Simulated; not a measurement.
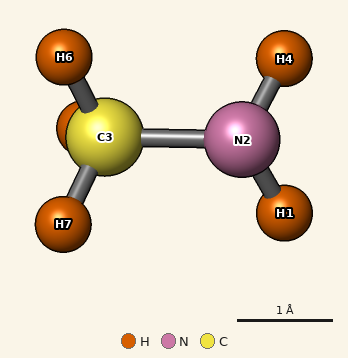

This is the input geometry for a relaxation of CH₅N. Style: ball-and-stick. Shown face on.

It is one of the separated reactants of a reaction.

The calculation used an electronic-structure code, RKS PBE0-D4/def2-TZVP.

Input file:
```yaml
crystal:
  periodic: [false, false, false]
  atoms:
    - {symbol: H, position_ang: [0.921274, 0.859859, 0.768025]}
    - {symbol: N, position_ang: [0.064233, 0.452074, 0.405899]}
    - {symbol: C, position_ang: [-0.159115, 0.843800, -0.991742]}
    - {symbol: H, position_ang: [-0.694070, 0.781521, 0.999699]}
    - {symbol: H, position_ang: [-0.222341, 1.926982, -1.100273]}
    - {symbol: H, position_ang: [-1.083044, 0.380458, -1.331744]}
    - {symbol: H, position_ang: [0.663069, 0.459426, -1.593449]}
basis:
  gaussian: {orbitals: def2-TZVP}
hamiltonian: {xc: pbe0, dispersion: d4}
relax: {f_tol: 0.005, max_steps: 200}
```

Command:
```bash
dft run in.yaml --threads 4 --pin off --events-out ev --progress --plain --max-ram 9574MiB
```

Predict the outcome.

The atom that moves furthest after the best rigid fit is H5 (0.037 Å). By element the largest moves are H 0.037 Å, C 0.025 Å, N 0.009 Å. Some distances before and after: N2–C3 1.469 → 1.453 Å, C3–H5 1.090 → 1.100 Å, C3–H6 1.088 → 1.092 Å. Among the angles between lasting bonds that change: N2–C3–H5 111.6° → 115.4°, H5–C3–H6 110.0° → 107.7°. Over 5 geometry steps the energy falls by 0.021 eV. Largest force component: 0.98 eV/Å at the start, 0.00071 eV/Å at the end. Cost: 3.3 s on 4 threads of Arm Neoverse V1 (shared host).

The structure at the end:

```xyz
7

H     0.9186    0.8507    0.7692
N     0.0634    0.4447    0.4118
C    -0.1562    0.8460   -0.9673
H    -0.6869    0.7775    1.0036
H    -0.2304    1.9303   -1.1366
H    -1.0769    0.3878   -1.3355
H     0.6584    0.4671   -1.5888
```
